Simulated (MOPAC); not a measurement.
## C₂H₈FNSi: energy and gradient calculation

System: C₂H₈FNSi.
Method: PM6-D3, closed shell, dispersion D3 (MOPAC 23.2.5).

The geometry comes from this level: PBE0-D4/def2-TZVP.

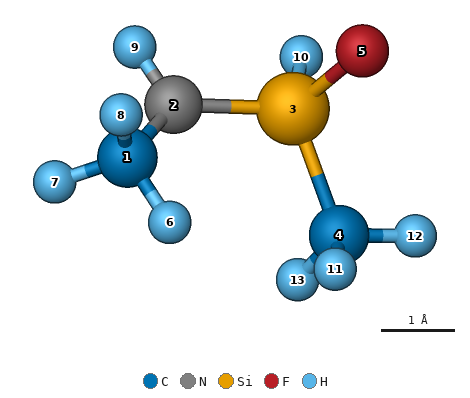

*The input geometry (ball-and-stick view, seen at a tilt; atoms are numbered from 1 in the order of the input).*

Bond lengths as drawn: C–H 1.09 to 1.10 Å, C–N 1.45 Å, C–Si 1.85 Å, F–Si 1.61 Å, H–N 1.01 Å, H–Si 1.48 Å and N–Si 1.70 Å.

**Input (mol.mop)**
```
PM6-D3 GRADIENTS SCFCRT=1D-10 DISP 1SCF PL AUX(PRECISION=6) T=10M THREADS=1
C2H8FNSi gradient

C -1.787900 1 0.142200 1 -0.366600 1
N -0.546800 1 -0.176800 1 -1.040000 1
Si 1.024200 1 0.136800 1 -0.473100 1
C 1.209100 1 -0.322700 1 1.313700 1
F 1.439200 1 1.690700 1 -0.571000 1
H -1.615300 1 0.220200 1 0.708700 1
H -2.532000 1 -0.645900 1 -0.515500 1
H -2.224400 1 1.091700 1 -0.697600 1
H -0.657500 1 -0.343800 1 -2.027500 1
H 1.948100 1 -0.582300 1 -1.383200 1
H 0.548800 1 0.271100 1 1.950800 1
H 2.233900 1 -0.137100 1 1.643900 1
H 0.981200 1 -1.378800 1 1.472200 1
```

Machine: 1 thread of Arm Neoverse N1, 98 GiB of memory available, shared host.

Command:
```bash
mopac mol.mop
```

**The program's output**
```
MOPAC v23.2.5
PM6-D3 CALCULATION RESULTS

 *  PM6-D3     - CORRECT DISPERSION USING D3 METHOD
 *  1SCF       - DO 1 SCF AND THEN STOP
 *  THREADS=1  - MULTI-THREADING NOT USED
 *  SCFCRT     - DEFAULT SCF CRITERION REPLACED BY   0.100E-09
 *  AUX        - OUTPUT AUXILIARY INFORMATION
 *  GRADIENTS  - ALL GRADIENTS TO BE PRINTED
 *  DISP       - PRINT DISPERSION AND HYDROGEN BOND ENERGIES
 *  PL         - MONITOR CONVERGENCE IN DENSITY MATRIX
PM6-D3 GRADIENTS SCFCRT=1D-10 DISP 1SCF PL AUX(PRECISION=6) T=10M THREADS=1
 C2H8FNSi gradient

   ATOM   CHEMICAL          X               Y               Z
  NUMBER   SYMBOL      (ANGSTROMS)     (ANGSTROMS)     (ANGSTROMS)

     1       C         -1.78790000  *   0.14220000  *  -0.36660000  *
     2       N         -0.54680000  *  -0.17680000  *  -1.04000000  *
     3      Si          1.02420000  *   0.13680000  *  -0.47310000  *
     4       C          1.20910000  *  -0.32270000  *   1.31370000  *
     5       F          1.43920000  *   1.69070000  *  -0.57100000  *
     6       H         -1.61530000  *   0.22020000  *   0.70870000  *
     7       H         -2.53200000  *  -0.64590000  *  -0.51550000  *
     8       H         -2.22440000  *   1.09170000  *  -0.69760000  *
     9       H         -0.65750000  *  -0.34380000  *  -2.02750000  *
    10       H          1.94810000  *  -0.58230000  *  -1.38320000  *
    11       H          0.54880000  *   0.27110000  *   1.95080000  *
    12       H          2.23390000  *  -0.13710000  *   1.64390000  *
    13       H          0.98120000  *  -1.37880000  *   1.47220000  *

          CARTESIAN COORDINATES

    NO.       ATOM           X           Y           Z

     1         C         -1.7879      0.1422     -0.3666
     2         N         -0.5468     -0.1768     -1.0400
     3        Si          1.0242      0.1368     -0.4731
     4         C          1.2091     -0.3227      1.3137
     5         F          1.4392      1.6907     -0.5710
     6         H         -1.6153      0.2202      0.7087
     7         H         -2.5320     -0.6459     -0.5155
     8         H         -2.2244      1.0917     -0.6976
     9         H         -0.6575     -0.3438     -2.0275
    10         H          1.9481     -0.5823     -1.3832
    11         H          0.5488      0.2711      1.9508
    12         H          2.2339     -0.1371      1.6439
    13         H          0.9812     -1.3788      1.4722

           Empirical Formula: C2 H8 N Si F  =    13 atoms

      MOLECULAR POINT GROUP   :   C1

      RHF CALCULATION, NO. OF DOUBLY OCCUPIED LEVELS = 16

  SCF CRITERION =    0.1000E-09
 ITERATION   1 PLS= 0.100E+01 0.000E+00 ENERGY     4780.463901 DELTAE 4680.4639013
 ITERATION   2 PLS= 0.108E+01 0.000E+00 ENERGY      -31.444517 DELTAE-4811.9084182
 ITERATION   3 PLS= 0.789E-01 0.000E+00 ENERGY      -80.692929 DELTAE  -49.2484116
 ITERATION   4 PLS= 0.575E-01 0.000E+00 ENERGY     -221.286318 DELTAE -140.5933893
 ITERATION   5 PLS= 0.143E-01 0.000E+00 ENERGY     -123.923849 DELTAE   97.3624688
 ITERATION   6 PLS= 0.291E-01 0.000E+00 ENERGY     -125.942775 DELTAE   -2.0189256
 ITERATION   7 PLS= 0.144E-01 0.000E+00 ENERGY     -127.073060 DELTAE   -1.1302853
 ITERATION   8 PLS= 0.230E-02 0.000E+00 ENERGY     -126.598838 DELTAE    0.4742223
 ITERATION   9 PLS= 0.153E-02 0.000E+00 ENERGY     -126.603786 DELTAE   -0.0049486
 ITERATION  10 PLS= 0.917E-03 0.000E+00 ENERGY     -126.609871 DELTAE   -0.0060846
 ITERATION  11 PLS= 0.339E-04 0.000E+00 ENERGY     -126.606371 DELTAE    0.0034995
 ITERATION  12 PLS= 0.170E-04 0.000E+00 ENERGY     -126.606373 DELTAE   -0.0000019
 ITERATION  13 PLS= 0.970E-05 0.000E+00 ENERGY     -126.606375 DELTAE   -0.0000015
 ITERATION  14 PLS= 0.230E-05 0.000E+00 ENERGY     -126.606374 DELTAE    0.0000008
 ITERATION  15 PLS= 0.774E-06 0.000E+00 ENERGY     -126.606374 DELTAE   -0.0000000
 ITERATION  16 PLS= 0.386E-06 0.000E+00 ENERGY     -126.606374 DELTAE   -0.0000000
 ITERATION  17 PLS= 0.219E-06 0.000E+00 ENERGY     -126.606374 DELTAE   -0.0000000

 -------------------------------------------------------------------------------
 PM6-D3 GRADIENTS SCFCRT=1D-10 DISP 1SCF PL AUX(PRECISION=6) T=10M THREADS=1
 C2H8FNSi gradient

     1SCF WAS SPECIFIED, SO BFGS WAS NOT USED
     SCF FIELD WAS ACHIEVED

                              PM6-D3 CALCULATION

          FINAL HEAT OF FORMATION =       -126.60637 KCAL/MOL =    -529.72107 KJ/MOL

          TOTAL ENERGY            =     -24919.50736 KCAL/MOL = ELECTRONIC ENERGY + CORE-CORE REPULSION
          ENERGY OF ATOMS         =      24795.42704 KCAL/MOL
                              SUM =       -124.08032 KCAL/MOL
          DISPERSION ENERGY       =         -2.18212 KCAL/MOL
          H-BOND ENERGY           =         -0.02451 KCAL/MOL
          MM CORRECTION FOR >N-   =         -0.31943 KCAL/MOL
                              SUM =       -126.60637 KCAL/MOL = FINAL HEAT OF FORMATION

          TOTAL ENERGY            =      -1080.61211 EV
          ELECTRONIC ENERGY       =      -3411.39083 EV
          CORE-CORE REPULSION     =       2330.77872 EV
          COSMO AREA              =        129.96 SQUARE ANGSTROMS
          COSMO VOLUME            =        120.85 CUBIC ANGSTROMS

          GRADIENT NORM           =         52.11443          =       14.45394 PER ATOM
          IONIZATION POTENTIAL    =          9.583409 EV
          HOMO LUMO ENERGIES (EV) =         -9.583  0.822
          NO. OF FILLED LEVELS    =         16
          MOLECULAR WEIGHT        =         93.1758         POINT GROUP:  C1

          MOLECULAR DIMENSIONS (Angstroms)

            Atom       Atom       Distance
            H    12    H     7     5.25697
            H    13    F     5     3.71351
            H    11    H    10     3.47713

          SCF CALCULATIONS        =          1

          WALL-CLOCK TIME         =      0.023 SECONDS
          COMPUTATION TIME        =      0.024 SECONDS

          LARGEST ATOMIC GRADIENTS

          Atom     Label                     Cartesian Gradients           Cartesian Coordinates       |Gradient|
                                           X          Y          Z        X          Y          Z

             2       N                 -22.529      2.363     13.652   -0.54680   -0.17680   -1.04000     26.448
             3      Si                 -23.300     -1.242     -4.075    1.02420    0.13680   -0.47310     23.686
             1       C                  18.673     -3.156     -9.185   -1.78790    0.14220   -0.36660     21.048
            10       H                   8.751     -7.555     -8.167    1.94810   -0.58230   -1.38320     14.155
             9       H                   4.988      3.498     12.395   -0.65750   -0.34380   -2.02750     13.811
             6       H                   2.720     -1.647    -12.675   -1.61530    0.22020    0.70870     13.068
             4       C                   1.424     -4.953      9.177    1.20910   -0.32270    1.31370     10.525
             5       F                   1.984     10.054      1.110    1.43920    1.69070   -0.57100     10.308
             7       H                   6.615      5.506      1.066   -2.53200   -0.64590   -0.51550      8.673
             8       H                   3.353     -5.912      2.622   -2.22440    1.09170   -0.69760      7.285

       FINAL  POINT  AND  DERIVATIVES

   PARAMETER     ATOM    TYPE            VALUE        GRADIENT
      1          1  C    CARTESIAN X    -1.787900     18.672928  KCAL/ANGSTROM
      2          1  C    CARTESIAN Y     0.142200     -3.156149  KCAL/ANGSTROM
      3          1  C    CARTESIAN Z    -0.366600     -9.185317  KCAL/ANGSTROM
      4          2  N    CARTESIAN X    -0.546800    -22.529019  KCAL/ANGSTROM
      5          2  N    CARTESIAN Y    -0.176800      2.363045  KCAL/ANGSTROM
      6          2  N    CARTESIAN Z    -1.040000     13.651558  KCAL/ANGSTROM
      7          3 Si    CARTESIAN X     1.024200    -23.299850  KCAL/ANGSTROM
      8          3 Si    CARTESIAN Y     0.136800     -1.242301  KCAL/ANGSTROM
      9          3 Si    CARTESIAN Z    -0.473100     -4.075121  KCAL/ANGSTROM
     10          4  C    CARTESIAN X     1.209100      1.423667  KCAL/ANGSTROM
     11          4  C    CARTESIAN Y    -0.322700     -4.953150  KCAL/ANGSTROM
     12          4  C    CARTESIAN Z     1.313700      9.177177  KCAL/ANGSTROM
     13          5  F    CARTESIAN X     1.439200      1.984438  KCAL/ANGSTROM
     14          5  F    CARTESIAN Y     1.690700     10.053742  KCAL/ANGSTROM
     15          5  F    CARTESIAN Z    -0.571000      1.110435  KCAL/ANGSTROM
     16          6  H    CARTESIAN X    -1.615300      2.720286  KCAL/ANGSTROM
     17          6  H    CARTESIAN Y     0.220200     -1.646621  KCAL/ANGSTROM
     18          6  H    CARTESIAN Z     0.708700    -12.675226  KCAL/ANGSTROM
     19          7  H    CARTESIAN X    -2.532000      6.615384  KCAL/ANGSTROM
     20          7  H    CARTESIAN Y    -0.645900      5.506445  KCAL/ANGSTROM
     21          7  H    CARTESIAN Z    -0.515500      1.065995  KCAL/ANGSTROM
     22          8  H    CARTESIAN X    -2.224400      3.353003  KCAL/ANGSTROM
     23          8  H    CARTESIAN Y     1.091700     -5.912134  KCAL/ANGSTROM
     24          8  H    CARTESIAN Z    -0.697600      2.621566  KCAL/ANGSTROM
     25          9  H    CARTESIAN X    -0.657500      4.987558  KCAL/ANGSTROM
     26          9  H    CARTESIAN Y    -0.343800      3.498132  KCAL/ANGSTROM
     27          9  H    CARTESIAN Z    -2.027500     12.395293  KCAL/ANGSTROM
     28         10  H    CARTESIAN X     1.948100      8.750844  KCAL/ANGSTROM
     29         10  H    CARTESIAN Y    -0.582300     -7.554672  KCAL/ANGSTROM
     30         10  H    CARTESIAN Z    -1.383200     -8.167018  KCAL/ANGSTROM
     31         11  H    CARTESIAN X     0.548800      2.739378  KCAL/ANGSTROM
     32         11  H    CARTESIAN Y     0.271100     -1.798560  KCAL/ANGSTROM
     33         11  H    CARTESIAN Z     1.950800     -3.680040  KCAL/ANGSTROM
     34         12  H    CARTESIAN X     2.233900     -6.696721  KCAL/ANGSTROM
     35         12  H    CARTESIAN Y    -0.137100     -0.607527  KCAL/ANGSTROM
     36         12  H    CARTESIAN Z     1.643900     -2.076246  KCAL/ANGSTROM
     37         13  H    CARTESIAN X     0.981200      1.278105  KCAL/ANGSTROM
     38         13  H    CARTESIAN Y    -1.378800      5.449751  KCAL/ANGSTROM
     39         13  H    CARTESIAN Z     1.472200     -0.163056  KCAL/ANGSTROM

   ATOM   CHEMICAL          X               Y               Z
  NUMBER   SYMBOL      (ANGSTROMS)     (ANGSTROMS)     (ANGSTROMS)

     1       C         -1.78790000  *   0.14220000  *  -0.36660000  *
     2       N         -0.54680000  *  -0.17680000  *  -1.04000000  *
     3      Si          1.02420000  *   0.13680000  *  -0.47310000  *
     4       C          1.20910000  *  -0.32270000  *   1.31370000  *
     5       F          1.43920000  *   1.69070000  *  -0.57100000  *
     6       H         -1.61530000  *   0.22020000  *   0.70870000  *
     7       H         -2.53200000  *  -0.64590000  *  -0.51550000  *
     8       H         -2.22440000  *   1.09170000  *  -0.69760000  *
     9       H         -0.65750000  *  -0.34380000  *  -2.02750000  *
    10       H          1.94810000  *  -0.58230000  *  -1.38320000  *
    11       H          0.54880000  *   0.27110000  *   1.95080000  *
    12       H          2.23390000  *  -0.13710000  *   1.64390000  *
    13       H          0.98120000  *  -1.37880000  *   1.47220000  *

                             CARTESIAN COORDINATES

   1    C       -1.787900000     0.142200000    -0.366600000
   2    N       -0.546800000    -0.176800000    -1.040000000
   3   Si        1.024200000     0.136800000    -0.473100000
   4    C        1.209100000    -0.322700000     1.313700000
   5    F        1.439200000     1.690700000    -0.571000000
   6    H       -1.615300000     0.220200000     0.708700000
   7    H       -2.532000000    -0.645900000    -0.515500000
   8    H       -2.224400000     1.091700000    -0.697600000
   9    H       -0.657500000    -0.343800000    -2.027500000
  10    H        1.948100000    -0.582300000    -1.383200000
  11    H        0.548800000     0.271100000     1.950800000
  12    H        2.233900000    -0.137100000     1.643900000
  13    H        0.981200000    -1.378800000     1.472200000

           Empirical Formula: C2 H8 N Si F  =    13 atoms

      MOLECULAR POINT GROUP   :   C1

                  EIGENVALUES
 -39.56732 -31.15675 -24.72183 -23.96678 -17.48373 -16.58566 -15.18229 -14.92750
 -14.81294 -14.64527 -13.60486 -13.38515 -12.92594 -11.84628 -10.48930  -9.58341
   0.82161   1.15259   1.59321   1.92465   2.01727   2.46914   3.72702   4.65430
   5.05798   5.12657   5.33923   5.48246   6.10659   6.19546   6.21594   6.76789
   7.28943

              NET ATOMIC CHARGES AND DIPOLE CONTRIBUTIONS

  ATOM NO.   TYPE          CHARGE      No. of ELECS.   s-Pop       p-Pop       d-Pop
    1          C          -0.295494        4.2955     1.07322     3.22228
    2          N          -0.417255        5.4173     1.47595     3.94130
    3         Si           0.479971        3.5200     1.05833     1.32999     1.13170
    4          C          -0.700287        4.7003     1.07542     3.62487
    5          F          -0.325196        7.3252     1.93471     5.39049
    6          H           0.156429        0.8436     0.84357
    7          H           0.140369        0.8596     0.85963
    8          H           0.137443        0.8626     0.86256
    9          H           0.238897        0.7611     0.76110
   10          H           0.034611        0.9654     0.96539
   11          H           0.179703        0.8203     0.82030
   12          H           0.185897        0.8141     0.81410
   13          H           0.184914        0.8151     0.81509
 DIPOLE           X         Y         Z       TOTAL
 POINT-CHG.    -1.800    -2.241    -0.386     2.901
 HYBRID        -0.458     0.901     0.522     1.137
 SUM           -2.258    -1.341     0.136     2.629

          ATOMIC ORBITAL ELECTRON POPULATIONS

     Atom    s        px        py        pz      x^2-y^2     xz        z^2       yz        xy
    1  C   1.07322   0.96442   1.13837   1.11948
    2  N   1.47595   1.14395   1.61783   1.17953
    3 Si   1.05833   0.43456   0.36873   0.52669   0.23790   0.20531   0.21622   0.19660   0.27568
    4  C   1.07542   1.17121   1.17400   1.27966
    5  F   1.93471   1.86039   1.64481   1.88528
    6  H   0.84357
    7  H   0.85963
    8  H   0.86256
    9  H   0.76110
   10  H   0.96539
   11  H   0.82030
   12  H   0.81410
   13  H   0.81509

 *                    *
 * JOB ENDED NORMALLY *
 *                    *

 TOTAL JOB TIME:             0.03 SECONDS

 == MOPAC DONE ==
```

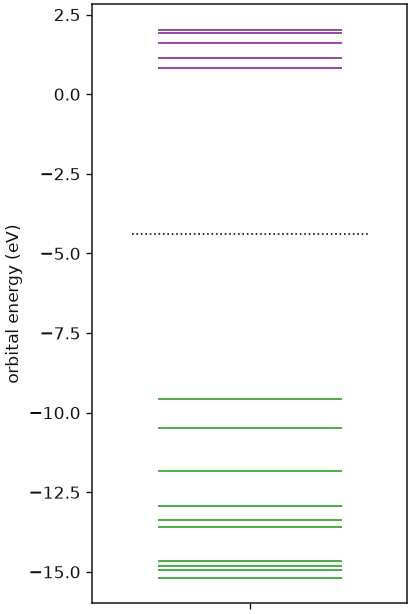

*Orbital energies near the frontier; the dotted line parts filled from empty levels, and levels within 0.02 eV of each other stand side by side.*

Highest filled −9.58 eV, lowest empty 0.82 eV, 10.40 eV apart.

**Key numbers**

| quantity | value |
| --- | --- |
| outcome | converged |
| total energy | −39.711763 hartree |
| dispersion energy | −0.003477 hartree |
| heat of formation | −126.61 kcal/mol |
| basis functions | 33 |
| largest force | 1.147 eV/Å |
| HOMO | −9.58 eV |
| LUMO | 0.82 eV |
| dipole moment | 2.63 D |
| peak memory | 0.072 GiB |

**Notes**

MOPAC's energies along a path are heats of formation.
